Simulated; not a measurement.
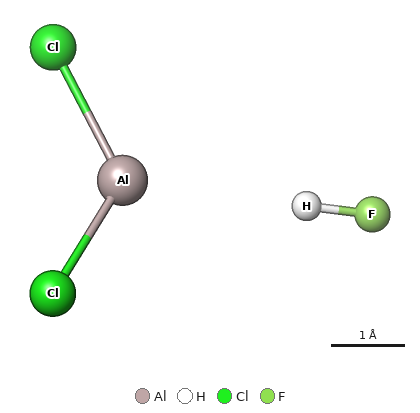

*The input geometry (ball-and-stick view, seen at an oblique angle). Sticks mark near contacts.*

Bond lengths as drawn: Al–Cl 2.11 Å and F–H 0.93 Å.

## AlHCl₂F: molecular dynamics (part 1 of 3)

The run: molecular dynamics of AlHCl₂F, multiplicity 2. Method and program: UKS B3LYP/def2-SVP.

It belongs to a series of runs on one base structure; here: dynamics from the highest image of the converged band.

## The program's output
```
Engine: dft, aarch64-unknown-linux-gnu
Functional definition: B3LYP
  parameter a0 = 0.2
  parameter ax = 0.72
  parameter ac = 0.81
  exchange = (1 - a0 - ax)*slater_x + ax*b88_x + a0*exact_x
  correlation = (1 - ac)*vwn_rpa_c + ac*lyp_c
703 factors; integrals over basis functions are off by at most 3.5e-4 eV
mean field evaluation 1: about -34364.4802 eV, gradient 2.5e1 eV
mean field evaluation 2: about -34362.4220 eV, gradient 3.6e1 eV
mean field evaluation 4: about -34366.9123 eV, gradient 6.5e-1 eV
mean field evaluation 8: about -34366.9233 eV, gradient 6.3e-3 eV
mean field -34366.92328551 eV, -1262.9611360051 hartree, gradient 2.9e-5 eV, S^2 0.751505; 0 other end points of the search recorded, 0 dependent functions left out
the calculation of the forces begins
reference -34366.92351516 eV, -1262.9611444447 hartree; 29, 28 occupied and 44, 45 virtual orbitals, 703 factors
md step     0: t =     0.00 fs  T =   100.0 K  F+E_penalty+E_count = -34366.92328551 eV  E_kin = 0.038778 eV  conserved = -34366.88450751 eV  (26 SCF iters)
these checks for a lower state are left out or cut short: starts, cluster_reference, orbital_swaps, neighbouring_geometries, increment
703 factors; integrals over basis functions are off by at most 3.5e-4 eV
mean field evaluation 16: about -34366.9142 eV, gradient 3.1e-1 eV
mean field -34366.92285530 eV, -1262.9611201952 hartree, gradient 2.2e-5 eV, S^2 0.751507; 0 other end points of the search recorded, 0 dependent functions left out
the calculation of the forces begins
reference -34366.92308502 eV, -1262.9611286373 hartree; 29, 28 occupied and 44, 45 virtual orbitals, 703 factors
md step     1: t =     0.50 fs  T =    98.9 K  F+E_penalty+E_count = -34366.92285530 eV  E_kin = 0.038366 eV  conserved = -34366.88448952 eV  (25 SCF iters)
[... from here on the SCF iterations and repeated set-up lines of each step are left out, up to the last step ...]
md step     2: t =     1.00 fs  T =    95.4 K  F+E_penalty+E_count = -34366.92141929 eV  E_kin = 0.036983 eV  conserved = -34366.88443638 eV  (25 SCF iters)
md step     3: t =     1.50 fs  T =    91.3 K  F+E_penalty+E_count = -34366.91979772 eV  E_kin = 0.035421 eV  conserved = -34366.88437657 eV  (25 SCF iters)
md step     4: t =     2.00 fs  T =    89.1 K  F+E_penalty+E_count = -34366.91890431 eV  E_kin = 0.034558 eV  conserved = -34366.88434617 eV  (25 SCF iters)
md step     5: t =     2.50 fs  T =    89.8 K  F+E_penalty+E_count = -34366.91920147 eV  E_kin = 0.034837 eV  conserved = -34366.88436431 eV  (24 SCF iters)
md step     6: t =     3.00 fs  T =    92.8 K  F+E_penalty+E_count = -34366.92041302 eV  E_kin = 0.035994 eV  conserved = -34366.88441936 eV  (25 SCF iters)
md step     7: t =     3.50 fs  T =    96.0 K  F+E_penalty+E_count = -34366.92169896 eV  E_kin = 0.037222 eV  conserved = -34366.88447745 eV  (25 SCF iters)
md step     8: t =     4.00 fs  T =    97.1 K  F+E_penalty+E_count = -34366.92216715 eV  E_kin = 0.037661 eV  conserved = -34366.88450568 eV  (25 SCF iters)
md step     9: t =     4.50 fs  T =    95.1 K  F+E_penalty+E_count = -34366.92137618 eV  E_kin = 0.036885 eV  conserved = -34366.88449157 eV  (25 SCF iters)
md step    10: t =     5.00 fs  T =    90.5 K  F+E_penalty+E_count = -34366.91953778 eV  E_kin = 0.035092 eV  conserved = -34366.88444566 eV  (25 SCF iters)
md step    11: t =     5.50 fs  T =    85.0 K  F+E_penalty+E_count = -34366.91736177 eV  E_kin = 0.032970 eV  conserved = -34366.88439220 eV  (25 SCF iters)
md step    12: t =     6.00 fs  T =    80.8 K  F+E_penalty+E_count = -34366.91568213 eV  E_kin = 0.031326 eV  conserved = -34366.88435596 eV  (25 SCF iters)
md step    13: t =     6.50 fs  T =    79.2 K  F+E_penalty+E_count = -34366.91506711 eV  E_kin = 0.030715 eV  conserved = -34366.88435240 eV  (24 SCF iters)
md step    14: t =     7.00 fs  T =    80.4 K  F+E_penalty+E_count = -34366.91557284 eV  E_kin = 0.031190 eV  conserved = -34366.88438272 eV  (25 SCF iters)
md step    15: t =     7.50 fs  T =    83.3 K  F+E_penalty+E_count = -34366.91672303 eV  E_kin = 0.032289 eV  conserved = -34366.88443372 eV  (26 SCF iters)
md step    16: t =     8.00 fs  T =    85.7 K  F+E_penalty+E_count = -34366.91772066 eV  E_kin = 0.033239 eV  conserved = -34366.88448153 eV  (25 SCF iters)
md step    17: t =     8.50 fs  T =    85.9 K  F+E_penalty+E_count = -34366.91782390 eV  E_kin = 0.033323 eV  conserved = -34366.88450087 eV  (25 SCF iters)
md step    18: t =     9.00 fs  T =    83.2 K  F+E_penalty+E_count = -34366.91673739 eV  E_kin = 0.032259 eV  conserved = -34366.88447811 eV  (25 SCF iters)
md step    19: t =     9.50 fs  T =    78.4 K  F+E_penalty+E_count = -34366.91481592 eV  E_kin = 0.030394 eV  conserved = -34366.88442191 eV  (25 SCF iters)
md step    20: t =    10.00 fs  T =    73.6 K  F+E_penalty+E_count = -34366.91292030 eV  E_kin = 0.028557 eV  conserved = -34366.88436316 eV  (27 SCF iters)
md step    21: t =    10.50 fs  T =    71.2 K  F+E_penalty+E_count = -34366.91194436 eV  E_kin = 0.027607 eV  conserved = -34366.88433762 eV  (24 SCF iters)
md step    22: t =    11.00 fs  T =    72.0 K  F+E_penalty+E_count = -34366.91227633 eV  E_kin = 0.027915 eV  conserved = -34366.88436138 eV  (24 SCF iters)
md step    23: t =    11.50 fs  T =    75.1 K  F+E_penalty+E_count = -34366.91355612 eV  E_kin = 0.029137 eV  conserved = -34366.88441940 eV  (24 SCF iters)
md step    24: t =    12.00 fs  T =    78.5 K  F+E_penalty+E_count = -34366.91490212 eV  E_kin = 0.030426 eV  conserved = -34366.88447621 eV  (25 SCF iters)
md step    25: t =    12.50 fs  T =    79.8 K  F+E_penalty+E_count = -34366.91544709 eV  E_kin = 0.030947 eV  conserved = -34366.88450011 eV  (25 SCF iters)
md step    26: t =    13.00 fs  T =    78.2 K  F+E_penalty+E_count = -34366.91482351 eV  E_kin = 0.030342 eV  conserved = -34366.88448126 eV  (25 SCF iters)
md step    27: t =    13.50 fs  T =    74.5 K  F+E_penalty+E_count = -34366.91332441 eV  E_kin = 0.028892 eV  conserved = -34366.88443266 eV  (25 SCF iters)
md step    28: t =    14.00 fs  T =    70.5 K  F+E_penalty+E_count = -34366.91170898 eV  E_kin = 0.027329 eV  conserved = -34366.88437971 eV  (26 SCF iters)
md step    29: t =    14.50 fs  T =    68.2 K  F+E_penalty+E_count = -34366.91080872 eV  E_kin = 0.026462 eV  conserved = -34366.88434693 eV  (24 SCF iters)
md step    30: t =    15.00 fs  T =    69.1 K  F+E_penalty+E_count = -34366.91114010 eV  E_kin = 0.026792 eV  conserved = -34366.88434845 eV  (24 SCF iters)
md step    31: t =    15.50 fs  T =    73.0 K  F+E_penalty+E_count = -34366.91267879 eV  E_kin = 0.028295 eV  conserved = -34366.88438361 eV  (24 SCF iters)
md step    32: t =    16.00 fs  T =    78.5 K  F+E_penalty+E_count = -34366.91487063 eV  E_kin = 0.030434 eV  conserved = -34366.88443697 eV  (25 SCF iters)
md step    33: t =    16.50 fs  T =    83.5 K  F+E_penalty+E_count = -34366.91687728 eV  E_kin = 0.032394 eV  conserved = -34366.88448326 eV  (25 SCF iters)
md step    34: t =    17.00 fs  T =    86.3 K  F+E_penalty+E_count = -34366.91797442 eV  E_kin = 0.033477 eV  conserved = -34366.88449742 eV  (25 SCF iters)
md step    35: t =    17.50 fs  T =    86.3 K  F+E_penalty+E_count = -34366.91793819 eV  E_kin = 0.033470 eV  conserved = -34366.88446845 eV  (25 SCF iters)
md step    36: t =    18.00 fs  T =    84.6 K  F+E_penalty+E_count = -34366.91720818 eV  E_kin = 0.032799 eV  conserved = -34366.88440922 eV  (25 SCF iters)
md step    37: t =    18.50 fs  T =    83.4 K  F+E_penalty+E_count = -34366.91668135 eV  E_kin = 0.032328 eV  conserved = -34366.88435366 eV  (24 SCF iters)
md step    38: t =    19.00 fs  T =    84.7 K  F+E_penalty+E_count = -34366.91719538 eV  E_kin = 0.032859 eV  conserved = -34366.88433665 eV  (24 SCF iters)
md step    39: t =    19.50 fs  T =    89.3 K  F+E_penalty+E_count = -34366.91900523 eV  E_kin = 0.034636 eV  conserved = -34366.88436972 eV  (24 SCF iters)
md step    40: t =    20.00 fs  T =    95.9 K  F+E_penalty+E_count = -34366.92161239 eV  E_kin = 0.037180 eV  conserved = -34366.88443232 eV  (24 SCF iters)
md step    41: t =    20.50 fs  T =   102.1 K  F+E_penalty+E_count = -34366.92407292 eV  E_kin = 0.039586 eV  conserved = -34366.88448687 eV  (25 SCF iters)
md step    42: t =    21.00 fs  T =   105.9 K  F+E_penalty+E_count = -34366.92556510 eV  E_kin = 0.041061 eV  conserved = -34366.88450379 eV  (27 SCF iters)
md step    43: t =    21.50 fs  T =   106.7 K  F+E_penalty+E_count = -34366.92584186 eV  E_kin = 0.041364 eV  conserved = -34366.88447764 eV  (24 SCF iters)
md step    44: t =    22.00 fs  T =   105.5 K  F+E_penalty+E_count = -34366.92532277 eV  E_kin = 0.040898 eV  conserved = -34366.88442526 eV  (25 SCF iters)
md step    45: t =    22.50 fs  T =   104.3 K  F+E_penalty+E_count = -34366.92483767 eV  E_kin = 0.040464 eV  conserved = -34366.88437375 eV  (24 SCF iters)
md step    46: t =    23.00 fs  T =   105.4 K  F+E_penalty+E_count = -34366.92520310 eV  E_kin = 0.040856 eV  conserved = -34366.88434709 eV  (24 SCF iters)
md step    47: t =    23.50 fs  T =   109.6 K  F+E_penalty+E_count = -34366.92684216 eV  E_kin = 0.042485 eV  conserved = -34366.88435708 eV  (24 SCF iters)
md step    48: t =    24.00 fs  T =   116.6 K  F+E_penalty+E_count = -34366.92959610 eV  E_kin = 0.045197 eV  conserved = -34366.88439953 eV  (25 SCF iters)
md step    49: t =    24.50 fs  T =   124.6 K  F+E_penalty+E_count = -34366.93279107 eV  E_kin = 0.048336 eV  conserved = -34366.88445541 eV  (26 SCF iters)
md step    50: t =    25.00 fs  T =   131.6 K  F+E_penalty+E_count = -34366.93554070 eV  E_kin = 0.051043 eV  conserved = -34366.88449728 eV  (25 SCF iters)
md step    51: t =    25.50 fs  T =   135.8 K  F+E_penalty+E_count = -34366.93717681 eV  E_kin = 0.052676 eV  conserved = -34366.88450126 eV  (25 SCF iters)
md step    52: t =    26.00 fs  T =   137.1 K  F+E_penalty+E_count = -34366.93761673 eV  E_kin = 0.053155 eV  conserved = -34366.88446158 eV  (25 SCF iters)
md step    53: t =    26.50 fs  T =   136.8 K  F+E_penalty+E_count = -34366.93744679 eV  E_kin = 0.053049 eV  conserved = -34366.88439823 eV  (25 SCF iters)
md step    54: t =    27.00 fs  T =   137.4 K  F+E_penalty+E_count = -34366.93761124 eV  E_kin = 0.053262 eV  conserved = -34366.88434930 eV  (25 SCF iters)
md step    55: t =    27.50 fs  T =   140.5 K  F+E_penalty+E_count = -34366.93883892 eV  E_kin = 0.054492 eV  conserved = -34366.88434657 eV  (23 SCF iters)
md step    56: t =    28.00 fs  T =   146.4 K  F+E_penalty+E_count = -34366.94116930 eV  E_kin = 0.056777 eV  conserved = -34366.88439264 eV  (24 SCF iters)
md step    57: t =    28.50 fs  T =   153.3 K  F+E_penalty+E_count = -34366.94391562 eV  E_kin = 0.059457 eV  conserved = -34366.88445879 eV  (27 SCF iters)
md step    58: t =    29.00 fs  T =   158.8 K  F+E_penalty+E_count = -34366.94609550 eV  E_kin = 0.061590 eV  conserved = -34366.88450556 eV  (27 SCF iters)
md step    59: t =    29.50 fs  T =   161.2 K  F+E_penalty+E_count = -34366.94702415 eV  E_kin = 0.062515 eV  conserved = -34366.88450877 eV  (27 SCF iters)
md step    60: t =    30.00 fs  T =   160.4 K  F+E_penalty+E_count = -34366.94668694 eV  E_kin = 0.062217 eV  conserved = -34366.88447039 eV  (27 SCF iters)
md step    61: t =    30.50 fs  T =   158.1 K  F+E_penalty+E_count = -34366.94571226 eV  E_kin = 0.061299 eV  conserved = -34366.88441300 eV  (27 SCF iters)
md step    62: t =    31.00 fs  T =   156.4 K  F+E_penalty+E_count = -34366.94502240 eV  E_kin = 0.060657 eV  conserved = -34366.88436546 eV  (24 SCF iters)
md step    63: t =    31.50 fs  T =   157.4 K  F+E_penalty+E_count = -34366.94537961 eV  E_kin = 0.061030 eV  conserved = -34366.88434962 eV  (25 SCF iters)
md step    64: t =    32.00 fs  T =   161.6 K  F+E_penalty+E_count = -34366.94703798 eV  E_kin = 0.062666 eV  conserved = -34366.88437244 eV  (29 SCF iters)
md step    65: t =    32.50 fs  T =   168.2 K  F+E_penalty+E_count = -34366.94963192 eV  E_kin = 0.065208 eV  conserved = -34366.88442364 eV  (25 SCF iters)
md step    66: t =    33.00 fs  T =   175.0 K  F+E_penalty+E_count = -34366.95234005 eV  E_kin = 0.067861 eV  conserved = -34366.88447891 eV  (28 SCF iters)
md step    67: t =    33.50 fs  T =   179.9 K  F+E_penalty+E_count = -34366.95427054 eV  E_kin = 0.069761 eV  conserved = -34366.88450909 eV  (28 SCF iters)
md step    68: t =    34.00 fs  T =   181.6 K  F+E_penalty+E_count = -34366.95491699 eV  E_kin = 0.070422 eV  conserved = -34366.88449478 eV  (27 SCF iters)
md step    69: t =    34.50 fs  T =   180.6 K  F+E_penalty+E_count = -34366.95445662 eV  E_kin = 0.070017 eV  conserved = -34366.88444001 eV  (27 SCF iters)
md step    70: t =    35.00 fs  T =   178.7 K  F+E_penalty+E_count = -34366.95368352 eV  E_kin = 0.069308 eV  conserved = -34366.88437536 eV  (27 SCF iters)
md step    71: t =    35.50 fs  T =   178.5 K  F+E_penalty+E_count = -34366.95354702 eV  E_kin = 0.069206 eV  conserved = -34366.88434127 eV  (27 SCF iters)
md step    72: t =    36.00 fs  T =   181.0 K  F+E_penalty+E_count = -34366.95454856 eV  E_kin = 0.070188 eV  conserved = -34366.88436044 eV  (27 SCF iters)
md step    73: t =    36.50 fs  T =   185.6 K  F+E_penalty+E_count = -34366.95640638 eV  E_kin = 0.071986 eV  conserved = -34366.88442074 eV  (27 SCF iters)
md step    74: t =    37.00 fs  T =   190.2 K  F+E_penalty+E_count = -34366.95823696 eV  E_kin = 0.073753 eV  conserved = -34366.88448423 eV  (26 SCF iters)
md step    75: t =    37.50 fs  T =   192.4 K  F+E_penalty+E_count = -34366.95912157 eV  E_kin = 0.074608 eV  conserved = -34366.88451382 eV  (25 SCF iters)
md step    76: t =    38.00 fs  T =   191.3 K  F+E_penalty+E_count = -34366.95866314 eV  E_kin = 0.074167 eV  conserved = -34366.88449593 eV  (26 SCF iters)
md step    77: t =    38.50 fs  T =   187.6 K  F+E_penalty+E_count = -34366.95719601 eV  E_kin = 0.072752 eV  conserved = -34366.88444358 eV  (26 SCF iters)
md step    78: t =    39.00 fs  T =   183.6 K  F+E_penalty+E_count = -34366.95558475 eV  E_kin = 0.071200 eV  conserved = -34366.88438521 eV  (26 SCF iters)
md step    79: t =    39.50 fs  T =   181.6 K  F+E_penalty+E_count = -34366.95477881 eV  E_kin = 0.070430 eV  conserved = -34366.88434905 eV  (27 SCF iters)
md step    80: t =    40.00 fs  T =   183.1 K  F+E_penalty+E_count = -34366.95536472 eV  E_kin = 0.071013 eV  conserved = -34366.88435136 eV  (27 SCF iters)
md step    81: t =    40.50 fs  T =   188.0 K  F+E_penalty+E_count = -34366.95730580 eV  E_kin = 0.072915 eV  conserved = -34366.88439079 eV  (27 SCF iters)
md step    82: t =    41.00 fs  T =   194.7 K  F+E_penalty+E_count = -34366.95996298 eV  E_kin = 0.075514 eV  conserved = -34366.88444879 eV  (25 SCF iters)
md step    83: t =    41.50 fs  T =   200.9 K  F+E_penalty+E_count = -34366.96239026 eV  E_kin = 0.077894 eV  conserved = -34366.88449609 eV  (26 SCF iters)
md step    84: t =    42.00 fs  T =   204.5 K  F+E_penalty+E_count = -34366.96379693 eV  E_kin = 0.079291 eV  conserved = -34366.88450548 eV  (26 SCF iters)
md step    85: t =    42.50 fs  T =   205.0 K  F+E_penalty+E_count = -34366.96397146 eV  E_kin = 0.079504 eV  conserved = -34366.88446790 eV  (26 SCF iters)
md step    86: t =    43.00 fs  T =   203.8 K  F+E_penalty+E_count = -34366.96342193 eV  E_kin = 0.079020 eV  conserved = -34366.88440205 eV  (28 SCF iters)
md step    87: t =    43.50 fs  T =   203.1 K  F+E_penalty+E_count = -34366.96309226 eV  E_kin = 0.078745 eV  conserved = -34366.88434769 eV  (26 SCF iters)
md step    88: t =    44.00 fs  T =   204.8 K  F+E_penalty+E_count = -34366.96377022 eV  E_kin = 0.079430 eV  conserved = -34366.88434027 eV  (26 SCF iters)
md step    89: t =    44.50 fs  T =   209.3 K  F+E_penalty+E_count = -34366.96556352 eV  E_kin = 0.081178 eV  conserved = -34366.88438520 eV  (26 SCF iters)
md step    90: t =    45.00 fs  T =   215.0 K  F+E_penalty+E_count = -34366.96782132 eV  E_kin = 0.083368 eV  conserved = -34366.88445362 eV  (26 SCF iters)
md step    91: t =    45.50 fs  T =   219.3 K  F+E_penalty+E_count = -34366.96956198 eV  E_kin = 0.085058 eV  conserved = -34366.88450363 eV  (26 SCF iters)
md step    92: t =    46.00 fs  T =   220.7 K  F+E_penalty+E_count = -34366.97009608 eV  E_kin = 0.085588 eV  conserved = -34366.88450848 eV  (26 SCF iters)
md step    93: t =    46.50 fs  T =   219.1 K  F+E_penalty+E_count = -34366.96943025 eV  E_kin = 0.084961 eV  conserved = -34366.88446932 eV  (27 SCF iters)
md step    94: t =    47.00 fs  T =   216.2 K  F+E_penalty+E_count = -34366.96824612 eV  E_kin = 0.083836 eV  conserved = -34366.88440984 eV  (27 SCF iters)
md step    95: t =    47.50 fs  T =   214.5 K  F+E_penalty+E_count = -34366.96753019 eV  E_kin = 0.083169 eV  conserved = -34366.88436072 eV  (26 SCF iters)
md step    96: t =    48.00 fs  T =   216.0 K  F+E_penalty+E_count = -34366.96808884 eV  E_kin = 0.083744 eV  conserved = -34366.88434515 eV  (27 SCF iters)
md step    97: t =    48.50 fs  T =   221.3 K  F+E_penalty+E_count = -34366.97017779 eV  E_kin = 0.085808 eV  conserved = -34366.88437016 eV  (27 SCF iters)
md step    98: t =    49.00 fs  T =   229.4 K  F+E_penalty+E_count = -34366.97338873 eV  E_kin = 0.088964 eV  conserved = -34366.88442434 eV  (27 SCF iters)
md step    99: t =    49.50 fs  T =   238.2 K  F+E_penalty+E_count = -34366.97683173 eV  E_kin = 0.092350 eV  conserved = -34366.88448161 eV  (26 SCF iters)
md step   100: t =    50.00 fs  T =   245.1 K  F+E_penalty+E_count = -34366.97954943 eV  E_kin = 0.095038 eV  conserved = -34366.88451160 eV  (26 SCF iters)
md step   101: t =    50.50 fs  T =   248.9 K  F+E_penalty+E_count = -34366.98099547 eV  E_kin = 0.096500 eV  conserved = -34366.88449513 eV  (26 SCF iters)
md step   102: t =    51.00 fs  T =   249.9 K  F+E_penalty+E_count = -34366.98133455 eV  E_kin = 0.096896 eV  conserved = -34366.88443810 eV  (26 SCF iters)
md step   103: t =    51.50 fs  T =   250.1 K  F+E_penalty+E_count = -34366.98135460 eV  E_kin = 0.096981 eV  conserved = -34366.88437338 eV  (26 SCF iters)
md step   104: t =    52.00 fs  T =   251.8 K  F+E_penalty+E_count = -34366.98198345 eV  E_kin = 0.097636 eV  conserved = -34366.88434756 eV  (26 SCF iters)
md step   105: t =    52.50 fs  T =   256.0 K  F+E_penalty+E_count = -34366.98365775 eV  E_kin = 0.099287 eV  conserved = -34366.88437098 eV  (26 SCF iters)
md step   106: t =    53.00 fs  T =   262.0 K  F+E_penalty+E_count = -34366.98604537 eV  E_kin = 0.101611 eV  conserved = -34366.88443409 eV  (26 SCF iters)
md step   107: t =    53.50 fs  T =   267.5 K  F+E_penalty+E_count = -34366.98824467 eV  E_kin = 0.103748 eV  conserved = -34366.88449713 eV  (25 SCF iters)
md step   108: t =    54.00 fs  T =   270.4 K  F+E_penalty+E_count = -34366.98937732 eV  E_kin = 0.104854 eV  conserved = -34366.88452368 eV  (27 SCF iters)
md step   109: t =    54.50 fs  T =   269.8 K  F+E_penalty+E_count = -34366.98912993 eV  E_kin = 0.104628 eV  conserved = -34366.88450229 eV  (27 SCF iters)
md step   110: t =    55.00 fs  T =   266.8 K  F+E_penalty+E_count = -34366.98792460 eV  E_kin = 0.103476 eV  conserved = -34366.88444829 eV  (27 SCF iters)
md step   111: t =    55.50 fs  T =   263.8 K  F+E_penalty+E_count = -34366.98667792 eV  E_kin = 0.102287 eV  conserved = -34366.88439128 eV  (27 SCF iters)
md step   112: t =    56.00 fs  T =   263.0 K  F+E_penalty+E_count = -34366.98633454 eV  E_kin = 0.101975 eV  conserved = -34366.88435922 eV  (27 SCF iters)
```

The B3LYP/def2-SVP dynamics run behind this (5 atoms in its input) took 5.3 min of wall time on 2 threads of Arm Neoverse V2, with a peak memory of 0.19 GiB. Command: `dft run input.yaml --threads 2 --pin off --max-ram 3072MiB --backend cpu --events-out ev --progress --plain --runs-dir out`. The host was shared, and the program was a development build.
